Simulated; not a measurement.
# HfSi2As4 monolayer in a perpendicular field

What dipole does a perpendicular field induce in the HfSi2As4 monolayer? A positive field points along +c.

Main program and level: unnamed code; plane-wave DFT, PBE-D3(BJ), built-in PAW (set soft_1); PAW set soft_1.

### 1. The starting structure

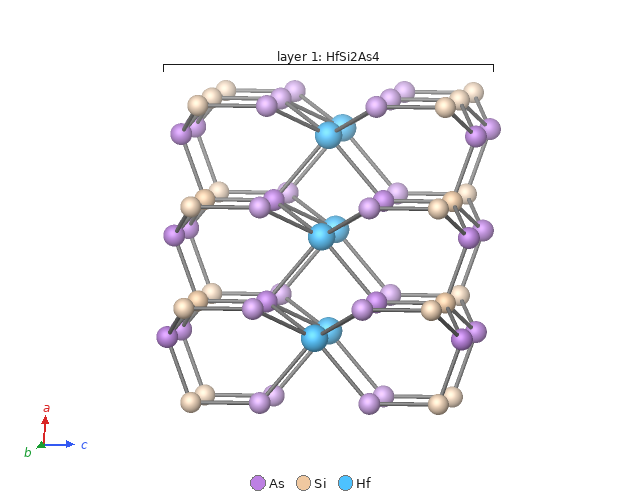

Start, viewed from the side, with the c axis across the page; arsenic purple, silicon light orange, hafnium blue. 2×1×1 cells are drawn. Some periodic images of atoms are drawn too.

The cell holds 7 atoms: 4 As, 2 Si and 1 Hf. Cell: a = 3.630 Å, b = 3.630 Å, c = 50.029 Å, α = 90.0°, β = 90.0°, γ = 120.0°. Vacuum lies along c.

### 2. Relaxation

The starting cell is a guess, so the in-plane lattice and the atoms are relaxed first, with the slab cut off from its images along the normal.

input.yaml

```yaml
crystal:
  lattice:
    - [3.63, 0.0, 0.0]
    - [-1.815, 3.1436722157, 0.0]
    - [0.0, 0.0, 50.0294887581]
  atoms:
    - { symbol: As, position: [0.0, 0.0, 0.4047612818] }
    - { symbol: Si, position: [0.3333333333, 0.6666666667, 0.4199917219] }
    - { symbol: As, position: [0.3333333333, 0.6666666667, 0.4645654334] }
    - { symbol: Hf, position: [0.0, 0.0, 0.5] }
    - { symbol: As, position: [0.3333333333, 0.6666666667, 0.5354345666] }
    - { symbol: Si, position: [0.3333333333, 0.6666666667, 0.5800082781] }
    - { symbol: As, position: [0.0, 0.0, 0.5952387182] }
  periodic: [true, true, false]
kpoints:
  mp_grid: { grid: [12, 12, 1] }
hamiltonian:
  xc: pbe
  dispersion: d3bj
  pseudopotentials: { kind: paw, paw: { folder: soft_1 } }
scf:
  occupations: { method: fermi_dirac, width: 0.05 }
  convergence: { dr2_threshold: 1.0e-09 }
relax:
  f_tol: 0.004
  max_steps: 90
  cell: {}
output:
  write_potential: true
  write_density: true
  volumetric_format: npy
```

Started as:

```sh
$ dft run input.yaml --threads 4 --pin off --max-ram 6144MiB --backend cpu --events-out ev --progress --plain --runs-dir out
```

Numbers of over 12 decimals in the logs are rounded to 6 here.

The program printed:

```text
Warning: relax.cell: scf.convergence.dr2_threshold = 1e-9 eV is looser than the 1.83533898968e-10 eV advised for a relaxation that steers and ends on the stress (1e-10 eV for each atom of the cell: 7, times the square of relax.cell.stress_2d_tol = 0.05 N/m over 19.5 Å (the atoms' height at the walk's start and 5 Å past either face), 2.560e-2 GPa, over a crystal's default 0.05). What an SCF threshold leaves in a stress goes as its square root, and in the free energy as the threshold itself, and one threshold admits the most on a small cell: [figures from the program's tests cut] Set scf.convergence.dr2_threshold to 1.83533898968e-10 eV or tighter. [rest of the remark cut]
Engine: dft, x86_64-unknown-linux-gnu
Pseudopotentials: kind: paw
Pseudopotential: As, paw, valence charge 15, recommended cutoff 420 eV (normal), soft_1/As.paw
Pseudopotential: Si, paw, valence charge 4, recommended cutoff 420 eV (normal), soft_1/Si.paw
Pseudopotential: Hf, paw, valence charge 26, recommended cutoff 420 eV (normal), soft_1/Hf.paw
Functional definition: PBE
  parameter kappa = 0.804
  parameter beta = 0.066725
  exchange = pbe_x(kappa = kappa, mu = beta*pi^2/3)
  correlation = pbe_c(beta = beta)
Crystal: 7 atoms, lattice volume = 570.913 Å³
Basis set: ecut = 420 eV, 10991 PW (Γ), exchange–correlation on 50×50×720 points (8 copies of the dense FFT grid, shifted against one another)
Bands: 57, of which v1, the nominal top of the filled ones, is band 47 counted from 1 (46 counted from 0)
Symmetry: 12 space group operations
Space group: P-6m2 (ITA 187), of the structure as read, at distance tolerance 8.3e-5 Å
k-points: 19 of 144 (time reversal used)
Non-local potential: As, projectors of the file, l = 0: 2, l = 1: 2, l = 2: 3, l = 3: 1
Non-local potential: Si, projectors of the file, l = 0: 2, l = 1: 2, l = 2: 1
Non-local potential: Hf, projectors of the file, l = 0: 3, l = 1: 2, l = 2: 2, l = 3: 3
PAW form: soft (Blöchl's): semilocal exchange-correlation on the pseudo side does not see the compensation charge
PAW one-centre angular grid: As, 590 points (default); XC on 64 Gauss nodes
PAW one-centre angular grid: Si, 110 points (default); XC on 64 Gauss nodes
PAW one-centre angular grid: Hf, 590 points (default); XC on 64 Gauss nodes
Initial density: superposition of atomic densities (neutral atoms: chi_scale 0, normalization atom)
Initial wavefunctions: pseudopotential atomic-orbital guess
Functional: x = pbe(κ = 0.804, μ = 0.219515), c = pbe(β = 0.066725)
SCF iter   1: F=—  HF=-36421.547893 eV  |F-HF|=—  |Δ(HF+E_count)|=         —  Δρ=2.14e-2  dr2=4.16e0  ethr=3.10e-3  ⟨swp⟩=11.3  Hψ=6056  notcnv=0  defer=23
preconditioner: auto → LDOS  [insulator: Δε(μ)=0.136 eV  Ē_g=10.622 eV  σ=0.050 eV  W_gap=0.59  n_scr=62 (ndim 8)  ℏωp=10.5 eV  f_vac=0.729  D(μ)=1.18/eV (n_scr^D=8)  ε∞_Penn≈2.0  β→1.0]
SCF iter   2: F=—  HF=-36421.818191 eV  |F-HF|=—  |Δ(HF+E_count)|=   2.70e-1  Δρ=1.28e-2  dr2=1.93e1  ethr=3.10e-3  ⟨swp⟩=5.4  Hψ=2347  notcnv=0  defer=60  recentre
SCF iter   3: F=—  HF=-36420.785280 eV  |F-HF|=—  |Δ(HF+E_count)|=    1.03e0  Δρ=8.07e-3  dr2=7.27e-1  ethr=3.10e-3  ⟨swp⟩=5.2  Hψ=2328  notcnv=0  defer=42
SCF iter   4: F=—  HF=-36420.656950 eV  |F-HF|=—  |Δ(HF+E_count)|=   1.28e-1  Δρ=1.28e-3  dr2=5.04e-2  ethr=7.74e-4  ⟨swp⟩=3.9  Hψ=2032  notcnv=0  defer=48
SCF iter   5: F=—  HF=-36420.649824 eV  |F-HF|=—  |Δ(HF+E_count)|=   7.13e-3  Δρ=5.27e-4  dr2=1.04e-2  ethr=5.36e-5  ⟨swp⟩=3.3  Hψ=2103  notcnv=0  defer=48
SCF iter   6: F=—  HF=-36420.649158 eV  |F-HF|=—  |Δ(HF+E_count)|=   6.66e-4  Δρ=1.68e-4  dr2=1.13e-3  ethr=1.11e-5  ⟨swp⟩=3.1  Hψ=1831  notcnv=0  defer=48
SCF iter   7: F=—  HF=-36420.649093 eV  |F-HF|=—  |Δ(HF+E_count)|=   6.52e-5  Δρ=5.53e-5  dr2=1.66e-4  ethr=1.21e-6  ⟨swp⟩=3.0  Hψ=1734  notcnv=0  defer=48
SCF iter   8: F=—  HF=-36420.649086 eV  |F-HF|=—  |Δ(HF+E_count)|=   7.09e-6  Δρ=2.02e-5  dr2=1.39e-5  ethr=1.76e-7  ⟨swp⟩=2.9  Hψ=1762  notcnv=0  defer=48
SCF iter   9: F=—  HF=-36420.649055 eV  |F-HF|=—  |Δ(HF+E_count)|=   3.09e-5  Δρ=7.62e-6  dr2=1.23e-6  ethr=1.47e-8  ⟨swp⟩=3.1  Hψ=1902  notcnv=0  defer=48
SCF iter  10: F=—  HF=-36420.649073 eV  |F-HF|=—  |Δ(HF+E_count)|=   1.76e-5  Δρ=3.82e-6  dr2=1.88e-7  ethr=1.31e-9  ⟨swp⟩=3.1  Hψ=2392  notcnv=0  defer=48
SCF iter  11: F=—  HF=-36420.649073 eV  |F-HF|=—  |Δ(HF+E_count)|=   1.41e-7  Δρ=1.08e-6  dr2=7.07e-9  ethr=2.01e-10  ⟨swp⟩=3.1  Hψ=2377  notcnv=0  defer=48
SCF iter  12: F=-36420.649073 eV  HF=-36420.649073 eV  |F-HF|=4.93e-9  |Δ(HF+E_count)|=   2.99e-8  Δρ=3.64e-7  dr2=7.94e-10  ethr=1.06e-12  ⟨swp⟩=13.2  Hψ=9363  notcnv=0
SCF 1 converged in 12 iterations: F = -36420.649073 eV  dr2 = 7.94e-10
  greatest PAW one-centre occupation: 0.999 electrons in one spin orbital (limit 2), on the As atom at site 4 (counted from 0), in its partial waves of l = 2
relax step   1: F+E_penalty+E_count = -36420.64907270 eV  Δ(F+E_penalty+E_count) = +0.000e0 eV  max|allowed force component| = 3.178e0 eV/Å  Δτ_max = 0.0000 Å  P = +9.883 N/m  Ω = 570.913 Å³  fix = [c, alpha, beta]  reactions: c +0.000 N/m  (12 SCF iters, accepted)
Crystal: 7 atoms, lattice volume = 571.295 Å³
Initial density: handed on by an earlier stage of this run
Initial wavefunctions: those handed on with the density
iter 1 solved again at ethr=5.97e-4 eV; its pass at ethr=3.10e-3 eV (dr2=5.61e-1 eV) is discarded
SCF iter   1: F=—  HF=-36422.145137 eV  |F-HF|=—  |Δ(HF+E_count)|=         —  Δρ=7.03e-3  dr2=5.63e-1  ethr=5.97e-4  ⟨swp⟩=3.5  Hψ=6094  notcnv=0
preconditioner: auto → LDOS  [metal: Δε(μ)=0.024 eV  Ē_g=10.579 eV  σ=0.050 eV  W_gap=0.12  n_scr=62 (ndim 8)  ℏωp=10.5 eV  f_vac=0.729  D(μ)=1.85/eV (n_scr^D=12)  β→1.0]
SCF iter   2: F=—  HF=-36422.098314 eV  |F-HF|=—  |Δ(HF+E_count)|=   4.68e-2  Δρ=3.48e-3  dr2=2.73e-1  ethr=5.97e-4  ⟨swp⟩=5.8  Hψ=2198  notcnv=0
SCF iter   3: F=—  HF=-36422.050173 eV  |F-HF|=—  |Δ(HF+E_count)|=   4.81e-2  Δρ=1.29e-3  dr2=5.26e-2  ethr=2.90e-4  ⟨swp⟩=4.9  Hψ=2263  notcnv=0  defer=44
SCF iter   4: F=—  HF=-36422.041122 eV  |F-HF|=—  |Δ(HF+E_count)|=   9.05e-3  Δρ=4.80e-4  dr2=7.38e-3  ethr=5.60e-5  ⟨swp⟩=3.7  Hψ=1975  notcnv=0  defer=52
SCF iter   5: F=—  HF=-36422.040274 eV  |F-HF|=—  |Δ(HF+E_count)|=   8.48e-4  Δρ=1.59e-4  dr2=1.31e-4  ethr=7.85e-6  ⟨swp⟩=3.0  Hψ=1564  notcnv=0  defer=52
SCF iter   6: F=—  HF=-36422.040317 eV  |F-HF|=—  |Δ(HF+E_count)|=   4.32e-5  Δρ=5.23e-5  dr2=2.72e-5  ethr=1.39e-7  ⟨swp⟩=3.8  Hψ=2321  notcnv=0  defer=52
SCF iter   7: F=—  HF=-36422.040297 eV  |F-HF|=—  |Δ(HF+E_count)|=   1.98e-5  Δρ=1.54e-5  dr2=1.39e-6  ethr=2.90e-8  ⟨swp⟩=3.1  Hψ=1916  notcnv=0  defer=52
[...]
SCF iter   6: F=—  HF=-36422.217802 eV  |F-HF|=—  |Δ(HF+E_count)|=   2.10e-5  Δρ=2.11e-5  dr2=1.56e-6  ethr=1.88e-8  ⟨swp⟩=3.2  Hψ=2213  notcnv=0  defer=48
SCF iter   7: F=—  HF=-36422.217824 eV  |F-HF|=—  |Δ(HF+E_count)|=   2.20e-5  Δρ=5.15e-6  dr2=1.42e-7  ethr=1.66e-9  ⟨swp⟩=3.0  Hψ=2205  notcnv=0  defer=48
SCF iter   8: F=—  HF=-36422.217825 eV  |F-HF|=—  |Δ(HF+E_count)|=   6.36e-8  Δρ=1.80e-6  dr2=2.30e-8  ethr=1.51e-10  ⟨swp⟩=3.0  Hψ=2376  notcnv=0  defer=48
SCF iter   9: F=—  HF=-36422.217825 eV  |F-HF|=—  |Δ(HF+E_count)|=   1.06e-8  Δρ=7.06e-7  dr2=3.45e-9  ethr=2.45e-11  ⟨swp⟩=3.0  Hψ=2254  notcnv=0  defer=48
SCF iter  10: F=-36422.217825 eV  HF=-36422.217825 eV  |F-HF|=1.88e-9  |Δ(HF+E_count)|=   3.42e-9  Δρ=3.70e-7  dr2=9.62e-10  ethr=1.06e-12  ⟨swp⟩=12.5  Hψ=8483  notcnv=0
SCF 3 converged in 10 iterations: F = -36422.217825 eV  dr2 = 9.62e-10
  greatest PAW one-centre occupation: 0.999 electrons in one spin orbital (limit 2), on the As atom at site 6 (counted from 0), in its partial waves of l = 2
relax step   3: F+E_penalty+E_count = -36422.21782452 eV  Δ(F+E_penalty+E_count) = -1.775e-1 eV  max|allowed force component| = 6.603e-2 eV/Å  Δτ_max = 0.1113 Å  P = +1.971 N/m  Ω = 588.083 Å³  energy of the carried Pulay correction = -6.717e-4 eV  fix = [c, alpha, beta]  reactions: c +0.000 N/m  (10 SCF iters, accepted)
[...]
relax step   4: F+E_penalty+E_count = -36422.23647807 eV  Δ(F+E_penalty+E_count) = -1.865e-2 eV  max|allowed force component| = 5.178e-2 eV/Å  Δτ_max = 0.0513 Å  P = -0.036 N/m  Ω = 603.754 Å³  energy of the carried Pulay correction = -1.268e-3 eV  fix = [c, alpha, beta]  reactions: c -0.000 N/m  (10 SCF iters, accepted)
[...]
relax step   5: F+E_penalty+E_count = -36422.23705004 eV  Δ(F+E_penalty+E_count) = -5.720e-4 eV  max|allowed force component| = 2.698e-3 eV/Å  Δτ_max = 0.0119 Å  P = +0.016 N/m  Ω = 602.464 Å³  energy of the carried Pulay correction = -1.219e-3 eV  fix = [c, alpha, beta]  reactions: c +0.000 N/m  (8 SCF iters, accepted)
Initial wavefunctions: pseudopotential atomic-orbital guess (no wavefunctions were taken with the density)
iter 1 solved again at ethr=1.44e-6 eV; its pass at ethr=3.10e-3 eV (dr2=1.35e-3 eV) is discarded
SCF iter   1: F=—  HF=-36422.236765 eV  |F-HF|=—  |Δ(HF+E_count)|=         —  Δρ=1.04e-4  dr2=2.17e-6  ethr=1.44e-6  ⟨swp⟩=6.5  Hψ=9939  notcnv=0
eigensolver tolerance schedule: the retry pair's looser diagonalisation over-reported the residual by 622.55 of it (diagonalisation noise at 0.41 of the residual, at the tolerance the schedule requests for it); recorded, not acted on — ethr = c·dr2/N_el stays at c = 1.0e-1
SCF iter   2: F=—  HF=-36422.238698 eV  |F-HF|=—  |Δ(HF+E_count)|=   1.93e-3  Δρ=1.71e-5  dr2=1.35e-6  ethr=2.31e-9  ⟨swp⟩=4.5  Hψ=3266  notcnv=0
SCF iter   3: F=—  HF=-36422.238696 eV  |F-HF|=—  |Δ(HF+E_count)|=   2.14e-6  Δρ=1.02e-5  dr2=6.57e-7  ethr=1.44e-9  ⟨swp⟩=3.6  Hψ=2421  notcnv=0
SCF iter   4: F=—  HF=-36422.238696 eV  |F-HF|=—  |Δ(HF+E_count)|=   4.31e-7  Δρ=1.95e-6  dr2=1.70e-8  ethr=6.99e-10  ⟨swp⟩=3.1  Hψ=2298  notcnv=0
SCF iter   5: F=—  HF=-36422.238695 eV  |F-HF|=—  |Δ(HF+E_count)|=   1.14e-7  Δρ=3.75e-7  dr2=2.57e-9  ethr=1.81e-11  ⟨swp⟩=3.6  Hψ=2568  notcnv=0
SCF iter   6: F=-36422.238696 eV  HF=-36422.238696 eV  |F-HF|=8.19e-9  |Δ(HF+E_count)|=   1.04e-7  Δρ=1.27e-7  dr2=6.77e-10  ethr=1.06e-12  ⟨swp⟩=18.2  Hψ=9138  notcnv=0
SCF 6 converged in 6 iterations: F = -36422.238696 eV  dr2 = 6.77e-10
relax step   6: F+E_penalty+E_count = -36422.23869560 eV  Δ(F+E_penalty+E_count) = -1.646e-3 eV  max|allowed force component| = 2.645e-3 eV/Å  Δτ_max = 0.0000 Å  P = +0.034 N/m  Ω = 602.464 Å³  fix = [c, alpha, beta]  reactions: c +0.000 N/m  stress off target by 3.40e-2 N/m on what of the cell is left free  SCF on the basis re-selected at this cell (its energy is not comparable with the rows above)  (6 SCF iters)
basis re-selected at this cell: Δ(F+E_penalty+E_count) = -1.646e-3 eV, ΔP = +0.018 N/m vs the last step (what re-selecting the basis moved, of the pressure what is left beyond the Pulay correction that the steps carried, after the strain that the cell walked since its last selection, with what the two solves' SCF thresholds leave and, on support functions, any second-order correction that the steps lacked; it is no m [...]
WARN: The input density's exchange-correlation potential varies sharply where the density is thin. Do not read a vacuum level from v_tot or v_xc, or from such a field of the output density. On a cell that repeats whose density bears no net charge and no dipole along the vacuum's axis use v_es (v_loc + v_h of the components); under efield.dipole_correction with no amplitude use v_es + v_field, which holds any external [...]
SCF converged after 6 iterations
Free energy (F): -36422.238696 eV
Harris-Foulkes:  -36422.238696 eV  (|F-HF|=8.19e-9)
Internal energy: -36422.228616 eV  (E = F + TS)
E sigma→0 (E₀):  -36422.233656 eV
Entropy (-TS):   -0.010079 eV (-1.440 meV/atom)
Fermi energy:    -4.994225 eV
--- Per-component energies (eV) ---
  E_band       = -2505.584624
  E_kinetic    = 880.294922
  E_local      = -604433.470410  (includes V_loc(G=0)·N_el)
  E_nonlocal   = -1468.845668
  E_hartree    = 301836.206336
  E_xc         = -661.154640
  E_vxc        = -645.442133  (∫ρ·V_xc dr)
  E_paw        = -16773.606112  (= ΣΔE_a)
  E_vpaw       = -510.547206  (= ΣTr[D̂ρ^β])
  E_aug_tail   = 0.000131  (compensation charges beyond the density's cutoff)
  E_ewald      = 284200.609439
  E_disp       = -2.262614  (pairwise vdW)
  E_smearing   = -0.010079  (= −TS)
  E_closure    = 0.000000  (closes the sum)
  Σ components = -36422.238696   (vs F -36422.238696, Δ=0.00e0)
--- Forces (eV/Å), atoms counted from 1 ---
  atom   1  As    -0.00000000     0.00000000     0.00041263
  atom   2  Si    -0.00000000    -0.00000000    -0.00264481
  atom   3  As    -0.00000000     0.00000000    -0.00014305
  atom   4  Hf    -0.00000000     0.00000000    -0.00000000
  atom   5  As    -0.00000000     0.00000000     0.00014305
  atom   6  Si    -0.00000000    -0.00000000     0.00264481
  atom   7  As    -0.00000000     0.00000000    -0.00041263
  max |Σ_I F_I| component: 9.37e-17 eV/Å
--- 2D stress c σ (N/m, compression-positive) ---
        0.033987      -0.000000      -0.000000
       -0.000000       0.033987      -0.000000
       -0.000000      -0.000000       0.000000
  P = ½ c Tr σ = 0.0340 N/m
--- Band table (eV; the first three rows and the last of 19) ---
  k-point 0: bands = [... 43 lower, -5.8374, -5.8374, -4.8671, -4.8671, -4.2392, -3.3188, -3.0676, -2.1114, ... 6 higher]
  k-point 1: bands = [... 43 lower, -5.9770, -5.9154, -5.0921, -5.0023, -4.1214, -2.7912, -2.7367, -2.0918, ... 6 higher]
  k-point 2: bands = [... 43 lower, -6.0921, -5.8741, -5.6385, -5.3276, -4.2298, -2.9349, -2.8749, -1.8232, ... 6 higher]
  k-point 18: bands = [... 43 lower, -7.6794, -7.4618, -6.4928, -5.6374, -3.6814, -3.1787, -2.7032, -2.4829, ... 6 higher]
  the weakly bound empty levels are not read free of the cell's end (no_gap_told)
--- Relaxed structure (5 steps of the walk, 5 accepted, 1 SCFs on fresh bases) ---
  F+E_penalty+E_count = -36422.23869560 eV   max|allowed force component| = 2.645e-3 eV/Å   (the final SCF, on the basis selected at the relaxed cell)
  cell:  # Å, volume = 602.4642 Å³
    - [3.728956, 0, 0]
    - [-1.864478, 3.229371, 0]
    - [0, 0, 50.0294887581]
  atoms:
    - { symbol: As, position: [9.932824965318213e-18, -5.263871086846419e-17, 0.400410] }
    - { symbol: Si, position: [0.333333, 0.666667, 0.421853] }
    - { symbol: As, position: [0.333333, 0.666667, 0.468476] }
    - { symbol: Hf, position: [1.057355261855499e-17, -5.1357255561990634e-17, 0.500000] }
    - { symbol: As, position: [0.333333, 0.666667, 0.531524] }
    - { symbol: Si, position: [0.333333, 0.666667, 0.578147] }
    - { symbol: As, position: [1.1214280271791768e-17, -5.007580025551708e-17, 0.599590] }
```

Wall time 1.9 min (4 threads of Intel Xeon Platinum 8259CL at 2.50GHz (Skylake/Cascade Lake), shared host); peak memory 1.4 GiB.

Relaxation path:

```csv
step,energy less that of the first step (eV),largest force component (eV/Å),volume (Å³)
1,0.0000,3.1777,570.91
2,-1.3912,0.8879,571.30
3,-1.5688,0.0660,588.08
4,-1.5874,0.0518,603.75
5,-1.5880,0.0027,602.46
6*,-1.5896,0.0026,602.46
```

Relaxation steps marked * repeat the geometry before them on a plane-wave basis chosen anew for their cell, so energy and pressure can jump there.

The run keeps the 12 symmetry operations that it works with, so distortions that break them were not tested.

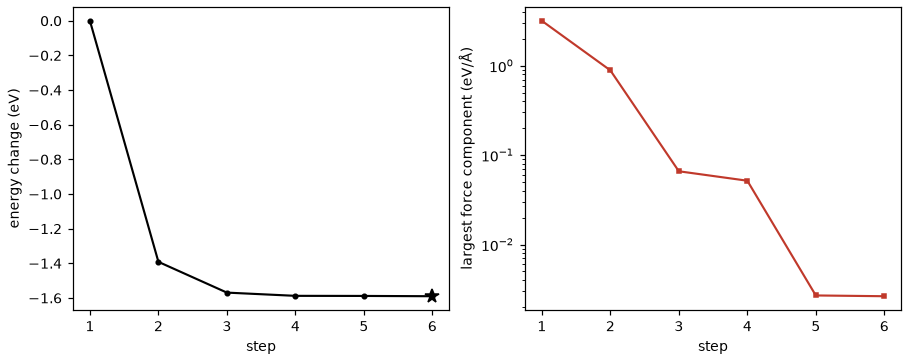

Energy and largest force along the relaxation. Stars mark steps on a basis chosen anew.

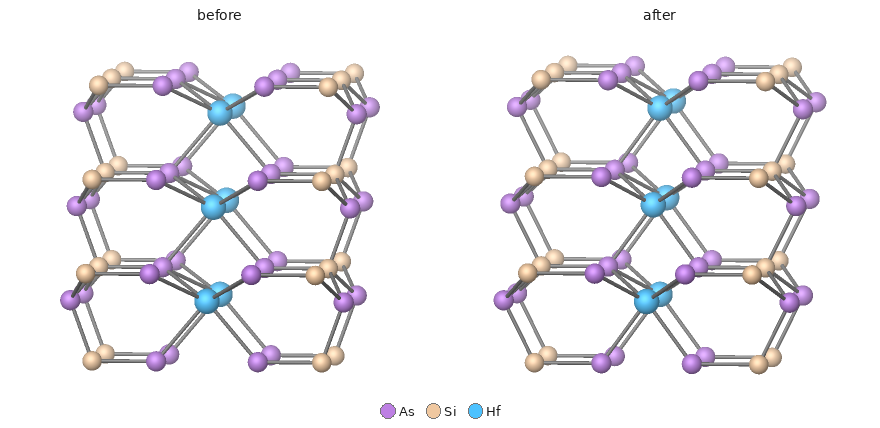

Before and after, at one scale.

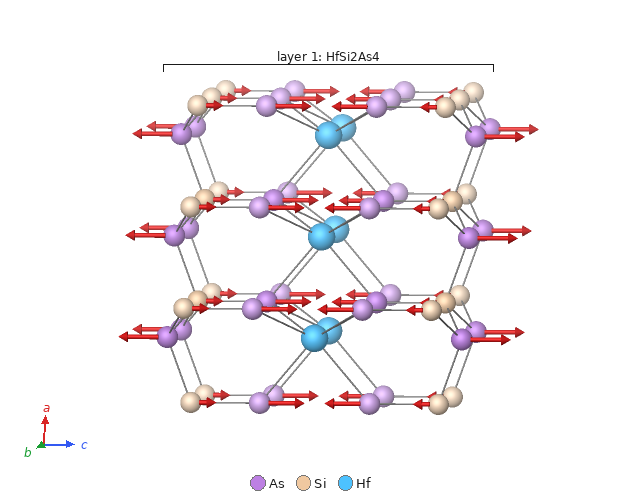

Displacements in the relaxation, exaggerated, measured against the changing cell; the longest in the cell stands for 0.22 Å. 2×1×1 cells are drawn. Some periodic images of atoms are drawn too.

```csv
cell as run,before,after,change
a (Å),3.630,3.729,+2.7 %
b (Å),3.630,3.729,+2.7 %
```

The atoms that moved most (Å, along periodic axes as changes of fractional coordinates times the final cell, across vacuum about the mean position):

```csv
atom,dx,dy,dz,length
As1,0.000,0.000,-0.218,0.218
As7,0.000,0.000,0.218,0.218
As5,0.000,0.000,-0.196,0.196
As3,0.000,0.000,0.196,0.196
Si6,0.000,0.000,-0.093,0.093
Si2,0.000,0.000,0.093,0.093
```

This step gave:

| Item | Value |
| --- | --- |
| energy at zero smearing | -36422.2337 eV |

The lattice constant a goes from 3.630 to 3.729 Å.

(Continued in part 2 of 2.)

[Logs are printed without paths, hosts, clocks, repeated set-up lines and the standing remarks that a program may print on its own settings, such as how far it seeks lower states.]

[Hosts, paths, dates, database ids (printed as entryN), source tags and the programs' standing remarks are cut or masked in the printed files.]

[Maps of the electrostatic potential energy from the program leave out the sawtooth potential of an applied field or a dipole correction, so their vacuum need not be flat; planar profiles and work functions include it.]
